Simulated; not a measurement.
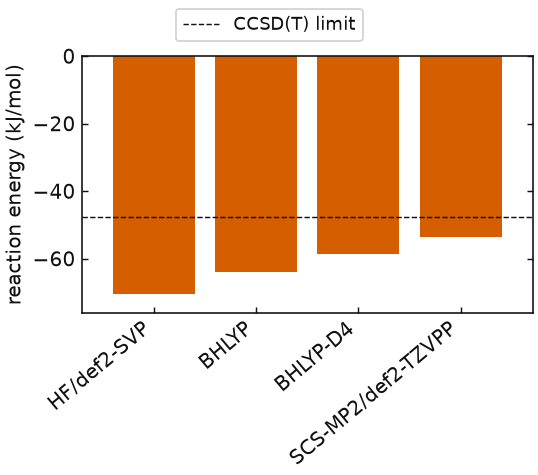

Electronic reaction energy of CH₇PSSi (C[SiH2]SP) + SiH₄O (O[SiH3]) → CH₈OSi₂ (C[SiH2]O[SiH3]) + PH₃S (PS) (SMILES in brackets) at several levels (functionals in def2-TZVPP unless a basis is named), isolated molecules at PBE0-D4 triple-zeta geometries, minima by their frequencies, no zero-point or thermal terms. The line is frozen-core CCSD(T) at the basis limit (MP2 extrapolated from triple and quadruple zeta, plus CCSD(T) less MP2 in a smaller set). No dispersion term is added to BHLYP. The distance of HF/def2-SVP and SCS-MP2/def2-TZVPP to the limit includes basis error.

### Which level comes closest to the line (CCSD(T) limit), and which misses most?

Closest SCS-MP2/def2-TZVPP (−53.6 kJ/mol), against −47.8 kJ/mol; farthest HF/def2-SVP (−70.4 kJ/mol).

### Give the values.

```
             level  kJ/mol  less CCSD(T) limit
       HF/def2-SVP   −70.4               −22.7
             BHLYP   −63.9               −16.1
          BHLYP-D4   −58.6               −10.8
SCS-MP2/def2-TZVPP   −53.6                −5.9
     CCSD(T) limit   −47.8                 0.0
```

Note: one conformer of each flexible molecule.
